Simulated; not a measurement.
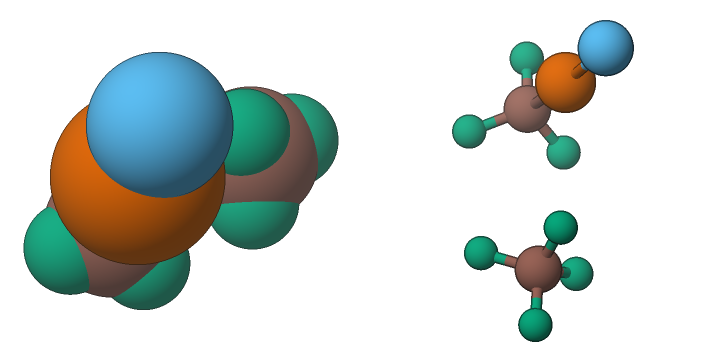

(Drawn from a calculation with the program.)

Two views of one molecule. Colours: aluminium orange, carbon brown, sulfur blue, hydrogen teal.

Identify the structure.

Formula C₂H₇AlS. Judged by distances it falls into 2 fragments: CH3AlS, CH4. Coordination: 1 Al linear; 2 C tetrahedral.

Time and hardware: the PBE0-D4/def2-TZVP run behind this (11 atoms in its input) took 2.3 min of wall time on 4 threads of Intel Xeon at 2.5 GHz. The host was shared, so the time is rough. The program was a development build.
